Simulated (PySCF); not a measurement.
# C₃H₁₀O₂Si: NMR shielding calculation

The run: NMR shielding calculation of C₃H₁₀O₂Si. Method and program: GIAO PBE0/6-31G NMR shielding, non-relativistic, gas phase (PySCF 2.14.0).

Some settings of this run were made unusual or wrong on purpose. The geometry comes from this level: GFN2-xTB.

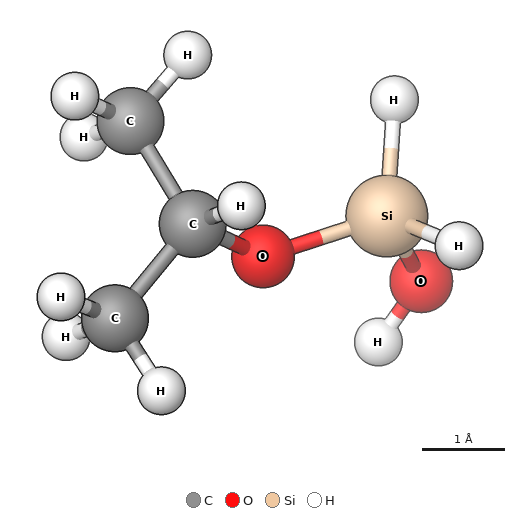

**Figure 1.** The structure as given in the input (ball-and-stick view, seen at a tilt).

## The input
```
{"job": {"kind": "nmr", "xc": "PBE0", "basis": "6-31G", "pop": false, "scf": {"conv": 1e-15, "max_cycle": 78}}, "charge": 0, "multiplicity": 1}
C     -1.463870    -1.313274    -0.227170
C     -0.666033    -0.109054     0.265897
C     -1.249366     1.199679    -0.259051
O      0.659090    -0.252798    -0.171256
Si     2.019408     0.315998     0.504373
O      3.198728    -0.151823    -0.500530
H     -1.458638    -1.338274    -1.314196
H     -2.490285    -1.252750     0.123767
H     -1.015754    -2.231378     0.144570
H     -0.681777    -0.090968     1.365242
H     -0.668440     2.038651     0.114469
H     -1.211248     1.207427    -1.345530
H     -2.281269     1.309376     0.062629
H      2.076785     1.774192     0.556661
H      2.208837    -0.279722     1.828775
H      3.016234    -0.816337    -1.160060
```

The first line tells a small driver script what to run in PySCF; the rest is the geometry in Å.

Run on 1 CPU thread, shared host.

Launch command:
```bash
OMP_NUM_THREADS=1 python <driver script> task.json out
```

## The program's output
```
final grid: 121688 points
cycle   1  E = -559.5701156981  dE =  8.009e-01  |g| = 9.398e-01  |ddm| = 3.427e+00
cycle   2  E = -559.3646354360  dE =  2.055e-01  |g| = 1.394e+00  |ddm| = 2.201e+00
cycle   3  E = -559.7470584291  dE = -3.824e-01  |g| = 8.761e-02  |ddm| = 1.457e+00
cycle   4  E = -559.7485345351  dE = -1.476e-03  |g| = 4.215e-02  |ddm| = 1.244e-01
cycle   5  E = -559.7489216977  dE = -3.872e-04  |g| = 1.102e-02  |ddm| = 4.219e-02
cycle   6  E = -559.7489441794  dE = -2.248e-05  |g| = 2.402e-03  |ddm| = 1.066e-02
cycle   7  E = -559.7489455644  dE = -1.385e-06  |g| = 2.338e-04  |ddm| = 3.168e-03
cycle   8  E = -559.7489455829  dE = -1.847e-08  |g| = 5.506e-05  |ddm| = 4.924e-04
cycle   9  E = -559.7489455837  dE = -8.397e-10  |g| = 2.182e-05  |ddm| = 9.584e-05
cycle  10  E = -559.7489455838  dE = -1.221e-10  |g| = 3.325e-06  |ddm| = 2.720e-05
cycle  11  E = -559.7489455838  dE = -1.137e-12  |g| = 7.431e-07  |ddm| = 5.128e-06
cycle  12  E = -559.7489455838  dE = -6.821e-13  |g| = 9.388e-08  |ddm| = 1.012e-06
cycle  13  E = -559.7489455838  dE =  2.501e-12  |g| = 1.103e-08  |ddm| = 1.511e-07
cycle  14  E = -559.7489455838  dE = -1.364e-12  |g| = 3.263e-09  |ddm| = 1.204e-08
cycle  15  E = -559.7489455838  dE =  4.547e-13  |g| = 5.227e-09  |ddm| = 4.166e-09
cycle  16  E = -559.7489455838  dE = -4.320e-12  |g| = 7.480e-09  |ddm| = 3.790e-09
cycle  17  E = -559.7489455838  dE =  2.728e-12  |g| = 4.588e-09  |ddm| = 6.095e-09
cycle  18  E = -559.7489455838  dE = -9.095e-13  |g| = 6.951e-09  |ddm| = 6.332e-09
cycle  19  E = -559.7489455838  dE = -1.592e-12  |g| = 5.386e-09  |ddm| = 6.299e-09
cycle  20  E = -559.7489455838  dE = -4.547e-13  |g| = 4.061e-09  |ddm| = 8.488e-09
cycle  21  E = -559.7489455838  dE =  2.956e-12  |g| = 5.213e-09  |ddm| = 2.964e-09
cycle  22  E = -559.7489455838  dE =  2.274e-13  |g| = 3.197e-09  |ddm| = 2.137e-09
cycle  23  E = -559.7489455838  dE = -1.819e-12  |g| = 2.266e-09  |ddm| = 9.519e-10
cycle  24  E = -559.7489455838  dE =  2.274e-13  |g| = 1.297e-09  |ddm| = 1.184e-09
cycle  25  E = -559.7489455838  dE =  2.501e-12  |g| = 1.443e-09  |ddm| = 1.425e-09
cycle  26  E = -559.7489455838  dE = -4.093e-12  |g| = 1.571e-09  |ddm| = 6.207e-10
cycle  27  E = -559.7489455838  dE =  1.592e-12  |g| = 1.888e-09  |ddm| = 1.107e-09
cycle  28  E = -559.7489455838  dE =  6.821e-13  |g| = 2.194e-09  |ddm| = 7.299e-10
cycle  29  E = -559.7489455838  dE =  3.638e-12  |g| = 1.361e-09  |ddm| = 1.067e-09
cycle  30  E = -559.7489455838  dE = -5.002e-12  |g| = 6.492e-10  |ddm| = 1.154e-09
cycle  31  E = -559.7489455838  dE =  1.592e-12  |g| = 8.362e-10  |ddm| = 5.648e-10
cycle  32  E = -559.7489455838  dE =  1.364e-12  |g| = 1.019e-09  |ddm| = 2.958e-10
cycle  33  E = -559.7489455838  dE =  2.728e-12  |g| = 9.698e-10  |ddm| = 1.668e-10
cycle  34  E = -559.7489455838  dE = -5.002e-12  |g| = 6.985e-10  |ddm| = 3.503e-10
cycle  35  E = -559.7489455838  dE =  9.095e-13  |g| = 4.919e-10  |ddm| = 3.502e-10
cycle  36  E = -559.7489455838  dE = -1.137e-12  |g| = 3.974e-10  |ddm| = 4.087e-10
cycle  37  E = -559.7489455838  dE =  2.274e-13  |g| = 5.708e-10  |ddm| = 3.933e-10
cycle  38  E = -559.7489455838  dE =  3.183e-12  |g| = 6.270e-10  |ddm| = 1.799e-10
cycle  39  E = -559.7489455838  dE = -4.547e-13  |g| = 4.762e-10  |ddm| = 1.776e-10
cycle  40  E = -559.7489455838  dE = -6.821e-13  |g| = 2.791e-10  |ddm| = 2.298e-10
cycle  41  E = -559.7489455838  dE =  0.000e+00  |g| = 1.849e-10  |ddm| = 2.284e-10
converged SCF energy = -559.7489455838

GIAO shielding tensors (ppm)
atom      isotropic    diamagn.    paramagn.     s11        s22        s33       span
  0 C      173.653     247.066     -73.413    154.657    166.633    199.670     45.012
  1 C      137.859     234.508     -96.648    106.792    131.748    175.038     68.245
  2 C      175.884     248.119     -72.235    158.798    169.572    199.282     40.484
  3 O      284.456     401.620    -117.165    251.189    270.128    332.050     80.861
  4 Si     439.681     879.333    -439.652    412.419    425.331    481.292     68.873
  5 O      323.942     397.599     -73.656    266.680    297.943    407.204    140.525
  6 H       31.456      30.100       1.356     28.582     29.795     35.992      7.410
  7 H       31.972      30.468       1.504     27.704     29.853     38.359     10.655
  8 H       31.355      29.969       1.387     27.070     29.616     37.379     10.309
  9 H       28.899      30.137      -1.238     25.308     28.544     32.845      7.537
 10 H       31.525      30.516       1.009     26.791     30.635     37.149     10.357
 11 H       31.551      30.338       1.213     28.790     29.631     36.233      7.443
 12 H       31.966      30.735       1.231     27.614     29.924     38.359     10.745
 13 H       27.352      29.638      -2.286     22.839     25.519     33.698     10.860
 14 H       27.393      29.784      -2.392     23.142     24.962     34.074     10.933
 15 H       32.355      30.550       1.805     23.586     28.471     45.009     21.423
```

## What the run reported

| quantity | value |
| --- | --- |
| outcome | converged |
| total energy | −559.748946 hartree |
| HOMO | −7.79 eV |
| LUMO | 0.94 eV |
| dipole moment | 2.48 D |
| isotropic shielding, C | 137.9 to 175.9 ppm |
| isotropic shielding, O | 284.5 to 323.9 ppm |
| isotropic shielding, Si | 439.7 ppm |
| isotropic shielding, H | 27.4 to 32.4 ppm |
| wall time | 38 s |
| peak memory | 0.8 GiB |

## Diagnosis

Some settings of this run were drawn to be unusual or wrong. It converged; results that depend on the unusual settings are not reference values.
